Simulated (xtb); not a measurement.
# Geometry relaxation of SiI4 (part 1 of 3)

The run: geometry relaxation of SiI4, SMILES I[Si](I)(I)I. Method and program: GFN2-xTB (xtb 6.7.1 later snapshot).

The geometry comes from this level: GFN2-xTB.

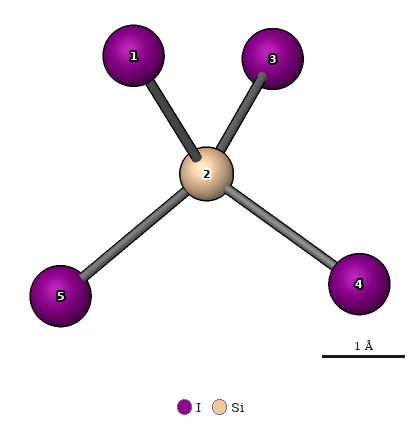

**Figure 1.** The structure as given in the input (ball-and-stick view, seen at a tilt; atoms are numbered from 1 in the order of the input). Bond lengths as drawn: I–Si 2.47 Å.

### Input file (input.xyz)
```
5
start
I     -1.19064000     0.01367000     2.16488000
Si    -0.00103000     0.00027000    -0.00165000
I      2.09294000    -1.29361000     0.22130000
I     -1.43547000    -1.04226000    -1.72347000
I      0.53421000     2.32193000    -0.66106000
```

### File input.inp
```
$chrg 0
$spin 0
$end
```

Run on 1 thread of Arm Neoverse V2, 24 GiB of memory available, shared host.

Run as:
```bash
xtb input.xyz --opt vtight -I input.inp -P 1 | tee xtb.out
```

### Log
```
* xtb version 6.7.1
   ID    Z sym.   atoms
    1   53 I      1, 3-5
    2   14 Si     2

           -------------------------------------------------
          |                Calculation Setup                |
           -------------------------------------------------

          program call               : xtb input.xyz --opt vtight -I input.inp -P 1
          coordinate file            : input.xyz
          omp threads                :                     1

           -------------------------------------------------
          |                 G F N 2 - x T B                 |
           -------------------------------------------------

      * Hamiltonian:
        H0-scaling (s, p, d)           1.850000    2.230000    2.230000
        zeta-weighting                 0.500000
      * Dispersion:
        s8                             2.700000
        a1                             0.520000
        a2                             5.000000
        s9                             5.000000
      * Repulsion:
        kExp                           1.500000    1.000000
        rExp                           1.000000
      * Coulomb:
        alpha                          2.000000
        third order                    shell-resolved
        anisotropic                    true
        a3                             3.000000
        a5                             4.000000
        cn-shift                       1.200000
        cn-exp                         4.000000
        max-rad                        5.000000

          ...................................................
          :                      SETUP                      :
          :.................................................:
          :  # basis functions                  50          :
          :  # atomic orbitals                  45          :
          :  # shells                           15          :
          :  # electrons                        32          :
          :  max. iterations                   250          :
          :  Hamiltonian                  GFN2-xTB          :
          :  restarted?                      false          :
          :  GBSA solvation                  false          :
          :  PC potential                    false          :
          :  electronic temp.          300.0000000     K    :
          :  accuracy                    1.0000000          :
          :  -> integral cutoff          0.2500000E+02      :
          :  -> integral neglect         0.1000000E-07      :
          :  -> SCF convergence          0.1000000E-05 Eh   :
          :  -> wf. convergence          0.1000000E-03 e    :
          :  Broyden damping             0.4000000          :
          :  net charge                          0          :
          :  unpaired electrons                  0          :
          ...................................................

 iter      E             dE          RMSdq      gap      omega  full diag
   1    -16.8712633 -0.168713E+02  0.105E+01    4.84       0.0  T
   2    -16.6335719  0.237691E+00  0.120E+01    3.99       1.0  T
   3    -17.1461436 -0.512572E+00  0.509E+00    4.48       1.0  T
   4    -17.0975457  0.485979E-01  0.368E+00    4.34       1.0  T
   5    -17.1306601 -0.331145E-01  0.240E+00    4.35       1.0  T
   6    -17.1507115 -0.200514E-01  0.145E+00    4.43       1.0  T
   7    -17.1582253 -0.751383E-02  0.336E-01    4.41       1.0  T
   8    -17.1583241 -0.988235E-04  0.141E-01    4.42       1.0  T
   9    -17.1583992 -0.751202E-04  0.634E-02    4.41       1.0  T
  10    -17.1584173 -0.180958E-04  0.346E-03    4.41      12.9  T
  11    -17.1584174 -0.516271E-07  0.151E-03    4.41      29.7  T
  12    -17.1584174  0.298431E-07  0.272E-03    4.41      16.4  T
  13    -17.1584174 -0.371827E-07  0.354E-04    4.41     126.4  T
  14    -17.1584174  0.270717E-11  0.209E-04    4.41     214.0  T

   *** convergence criteria satisfied after 14 iterations ***

         #    Occupation            Energy/Eh            Energy/eV
      -------------------------------------------------------------
         1        2.0000           -0.8288447             -22.5540
       ...           ...                  ...                  ...
        10        2.0000           -0.4604910             -12.5306
        11        2.0000           -0.4537709             -12.3477
        12        2.0000           -0.4537354             -12.3468
        13        2.0000           -0.4537100             -12.3461
        14        2.0000           -0.4475950             -12.1797
        15        2.0000           -0.4475644             -12.1788
        16        2.0000           -0.4475106             -12.1774 (HOMO)
        17                         -0.2853754              -7.7655 (LUMO)
        18                         -0.2517945              -6.8517
        19                         -0.2517212              -6.8497
        20                         -0.2514736              -6.8429
        21                         -0.0981010              -2.6695
       ...                                ...                  ...
        45                          1.3426790              36.5362
      -------------------------------------------------------------
                  HL-Gap            0.1621351 Eh            4.4119 eV
             Fermi-level           -0.3664430 Eh           -9.9714 eV

 SCC (total)                   0 d,  0 h,  0 min,  0.008 sec
 SCC setup                      ...        0 min,  0.000 sec (  0.798%)
 Dispersion                     ...        0 min,  0.000 sec (  0.224%)
 classical contributions        ...        0 min,  0.000 sec (  0.055%)
 integral evaluation            ...        0 min,  0.001 sec ( 13.997%)
 iterations                     ...        0 min,  0.005 sec ( 61.729%)
 molecular gradient             ...        0 min,  0.002 sec ( 22.285%)
 printout                       ...        0 min,  0.000 sec (  0.754%)

         :::::::::::::::::::::::::::::::::::::::::::::::::::::
         ::                     SUMMARY                     ::
         :::::::::::::::::::::::::::::::::::::::::::::::::::::
         :: total energy             -17.125573434976 Eh    ::
         :: gradient norm              0.000264688839 Eh/a0 ::
         :: HOMO-LUMO gap              4.411921427165 eV    ::
         ::.................................................::
         :: SCC energy               -17.158412198762 Eh    ::
         :: -> isotropic ES            0.025656076224 Eh    ::
         :: -> anisotropic ES          0.010422109852 Eh    ::
         :: -> anisotropic XC         -0.006493334557 Eh    ::
         :: -> dispersion             -0.010228834255 Eh    ::
         :: repulsion energy           0.032838763786 Eh    ::
         :: add. restraining           0.000000000000 Eh    ::
         :: total charge              -0.000000000000 e     ::
         :::::::::::::::::::::::::::::::::::::::::::::::::::::

      -----------------------------------------------------------
     |                   =====================                   |
     |                        A N C O P T                        |
     |                   =====================                   |
     |               Approximate Normal Coordinate               |
     |                Rational Function Optimizer                |
      -----------------------------------------------------------

          ...................................................
          :                      SETUP                      :
          :.................................................:
          :   optimization level         verytight          :
          :   max. optcycles                   200          :
          :   ANC micro-cycles                  20          :
          :   degrees of freedom                 9          :
          :.................................................:
          :   RF solver                   davidson          :
          :   write xtbopt.log                true          :
          :   linear?                        false          :
          :   energy convergence         0.1000000E-06 Eh   :
          :   grad. convergence          0.2000000E-03 Eh/α :
          :   maximum RF displ.          1.0000000          :
          :   Hlow (freq-cutoff)         0.1000000E-01      :
          :   Hmax (freq-cutoff)         5.0000000          :
          :   S6 in model hess.         20.0000000          :
          ...................................................

generating ANC from exact Hessian ...
Using Lindh-Hessian (1995)
 Shifting diagonal of input Hessian by    9.7416086749191819E-003
 Lowest  eigenvalues of input Hessian
    0.000000    0.000000    0.000000    0.000000    0.000000    0.000000
    0.010000    0.010001    0.010979    0.010986    0.010988    0.037093
    0.065217    0.065266    0.065343
 Highest eigenvalues
    0.010986    0.010988    0.037093    0.065217    0.065266    0.065343

........................................................................
.............................. CYCLE    1 ..............................
........................................................................

 iter      E             dE          RMSdq      gap      omega  full diag
   1    -17.1584174 -0.171584E+02  0.925E-05    4.41       0.0  T
   2    -17.1584174  0.224922E-10  0.705E-05    4.41     634.6  T
   3    -17.1584174 -0.336193E-10  0.435E-05    4.41    1029.1  T
     SCC iter.                  ...        0 min,  0.001 sec
     gradient                   ...        0 min,  0.002 sec
 * total energy  :   -17.1255734 Eh     change       -0.1535660E-09 Eh
   gradient norm :     0.0002646 Eh/α   predicted     0.0000000E+00 (-100.00%)
   displ. norm   :     0.0296179 α      lambda       -0.4599863E-05
   maximum displ.:     0.0285542 α      in ANC's #5, #3, #1, ...

........................................................................
.............................. CYCLE    2 ..............................
........................................................................

 iter      E             dE          RMSdq      gap      omega  full diag
   1    -17.1582689 -0.171583E+02  0.840E-02    4.41       0.0  T
   2    -17.1582702 -0.129804E-05  0.534E-02    4.40       1.0  T
   3    -17.1582704 -0.136342E-06  0.303E-02    4.40       1.5  T
   4    -17.1582704 -0.533416E-08  0.148E-02    4.40       3.0  T
   5    -17.1582699  0.508283E-06  0.147E-02    4.40       3.0  T
   6    -17.1582706 -0.726772E-06  0.653E-03    4.40       6.9  T
   7    -17.1582706 -0.266400E-07  0.313E-03    4.40      14.3  T
   8    -17.1582706 -0.419731E-08  0.997E-04    4.40      44.9  T
   9    -17.1582706 -0.289486E-09  0.253E-04    4.40     176.5  T
     SCC iter.                  ...        0 min,  0.003 sec
     gradient                   ...        0 min,  0.002 sec
 * total energy  :   -17.1255671 Eh     change        0.6329983E-05 Eh
   gradient norm :     0.0010618 Eh/α   predicted    -0.2300983E-05 (-136.35%)
   displ. norm   :     0.0186950 α      lambda       -0.9954876E-05
   maximum displ.:     0.0175480 α      in ANC's #5, #9, #3, ...

........................................................................
.............................. CYCLE    3 ..............................
........................................................................

 iter      E             dE          RMSdq      gap      omega  full diag
   1    -17.1584476 -0.171584E+02  0.680E-02    4.41       0.0  T
   2    -17.1584491 -0.149888E-05  0.427E-02    4.41       1.0  T
   3    -17.1584491 -0.402894E-07  0.253E-02    4.41       1.8  T
   4    -17.1584490  0.167629E-06  0.112E-02    4.41       4.0  T
   5    -17.1584490 -0.545008E-07  0.953E-03    4.41       4.7  T
   6    -17.1584492 -0.206456E-06  0.406E-03    4.41      11.0  T
   7    -17.1584492 -0.968636E-08  0.210E-03    4.41      21.3  T
   8    -17.1584492 -0.221212E-08  0.894E-04    4.41      50.0  T
   9    -17.1584492 -0.188749E-09  0.295E-04    4.41     151.4  T
     SCC iter.                  ...        0 min,  0.003 sec
     gradient                   ...        0 min,  0.002 sec
 * total energy  :   -17.1255734 Eh     change       -0.6300878E-05 Eh
   gradient norm :     0.0006923 Eh/α   predicted    -0.4976959E-05 ( -21.01%)
   displ. norm   :     0.0296318 α      lambda       -0.6033088E-05
   maximum displ.:     0.0265502 α      in ANC's #5, #9, #4, ...

........................................................................
.............................. CYCLE    4 ..............................
........................................................................

 iter      E             dE          RMSdq      gap      omega  full diag
   1    -17.1583011 -0.171583E+02  0.905E-02    4.41       0.0  T
   2    -17.1583037 -0.256503E-05  0.586E-02    4.40       1.0  T
   3    -17.1583038 -0.144767E-06  0.387E-02    4.40       1.2  T
   4    -17.1583039 -0.713765E-07  0.178E-02    4.40       2.5  T
   5    -17.1583029  0.104628E-05  0.182E-02    4.40       2.5  T
   6    -17.1583042 -0.129111E-05  0.740E-03    4.40       6.0  T
   7    -17.1583042 -0.330980E-07  0.331E-03    4.40      13.5  T
   8    -17.1583042 -0.528689E-08  0.139E-03    4.40      32.3  T
   9    -17.1583042 -0.273168E-09  0.264E-04    4.40     169.2  T
  10    -17.1583042 -0.216797E-09  0.701E-05    4.40     637.8  T
     SCC iter.                  ...        0 min,  0.003 sec
     gradient                   ...        0 min,  0.002 sec
 * total energy  :   -17.1255589 Eh     change        0.1452526E-04 Eh
   gradient norm :     0.0021965 Eh/α   predicted    -0.3016827E-05 (-120.77%)
   displ. norm   :     0.0169796 α      lambda       -0.2060236E-04
   maximum displ.:     0.0155848 α      in ANC's #5, #9, #4, ...

........................................................................
.............................. CYCLE    5 ..............................
........................................................................

 iter      E             dE          RMSdq      gap      omega  full diag
   1    -17.1583265 -0.171583E+02  0.498E-02    4.41       0.0  T
   2    -17.1583272 -0.680099E-06  0.320E-02    4.41       1.4  T
   3    -17.1583272 -0.493329E-07  0.211E-02    4.41       2.1  T
   4    -17.1583273 -0.586074E-07  0.968E-03    4.41       4.6  T
   5    -17.1583271  0.165196E-06  0.740E-03    4.41       6.0  T
   6    -17.1583273 -0.205288E-06  0.423E-03    4.41      10.6  T
   7    -17.1583273 -0.133553E-07  0.176E-03    4.41      25.4  T
   8    -17.1583273 -0.122100E-08  0.412E-04    4.41     108.4  T
   9    -17.1583273 -0.409948E-10  0.681E-05    4.41     656.8  T
     SCC iter.                  ...        0 min,  0.003 sec
     gradient                   ...        0 min,  0.002 sec
 * total energy  :   -17.1255726 Eh     change       -0.1372842E-04 Eh
   gradient norm :     0.0007285 Eh/α   predicted    -0.1030352E-04 ( -24.95%)
   displ. norm   :     0.0158185 α      lambda       -0.4021289E-05
   maximum displ.:     0.0135910 α      in ANC's #5, #6, #9, ...

........................................................................
.............................. CYCLE    6 ..............................
........................................................................

 iter      E             dE          RMSdq      gap      omega  full diag
   1    -17.1586995 -0.171587E+02  0.421E-02    4.42       0.0  T
   2    -17.1586997 -0.223929E-06  0.290E-02    4.42       1.5  T
   3    -17.1586996  0.887162E-07  0.162E-02    4.42       2.8  T
   4    -17.1586991  0.544920E-06  0.147E-02    4.42       3.0  T
   5    -17.1586996 -0.587380E-06  0.926E-03    4.42       4.8  T
   6    -17.1586998 -0.189390E-06  0.376E-03    4.42      11.9  T
   7    -17.1586998 -0.694582E-08  0.184E-03    4.42      24.3  T
   8    -17.1586998 -0.317044E-08  0.697E-04    4.42      64.1  T
   9    -17.1586998 -0.774637E-09  0.336E-04    4.42     133.2  T
     SCC iter.                  ...        0 min,  0.003 sec
     gradient                   ...        0 min,  0.002 sec
 * total energy  :   -17.1255720 Eh     change        0.5730200E-06 Eh
   gradient norm :     0.0007834 Eh/α   predicted    -0.2010160E-05 (-450.80%)
   displ. norm   :     0.0104889 α      lambda       -0.4737069E-05
   maximum displ.:     0.0100314 α      in ANC's #6, #7, #9, ...

........................................................................
.............................. CYCLE    7 ..............................
........................................................................

 iter      E             dE          RMSdq      gap      omega  full diag
   1    -17.1580775 -0.171581E+02  0.453E-02    4.40       0.0  T
   2    -17.1580778 -0.330430E-06  0.296E-02    4.40       1.5  T
   3    -17.1580776  0.195748E-06  0.153E-02    4.40       2.9  T
   4    -17.1580765  0.114553E-05  0.187E-02    4.40       2.4  T
   5    -17.1580779 -0.138289E-05  0.530E-03    4.40       8.4  T
   6    -17.1580779 -0.570716E-07  0.803E-04    4.40      55.7  T
   7    -17.1580779 -0.841382E-09  0.326E-04    4.40     137.1  T
     SCC iter.                  ...        0 min,  0.002 sec
     gradient                   ...        0 min,  0.002 sec
 * total energy  :   -17.1255707 Eh     change        0.1354555E-05 Eh
   gradient norm :     0.0011688 Eh/α   predicted    -0.2368103E-05 (-274.83%)
   displ. norm   :     0.0120744 α      lambda       -0.5745408E-05
   maximum displ.:     0.0096031 α      in ANC's #5, #6, #9, ...
```

The xtb run behind this (5 atoms in its input) took 0.095 s of wall time on one thread of Arm Neoverse V2. The machine was shared, so the time is rough.
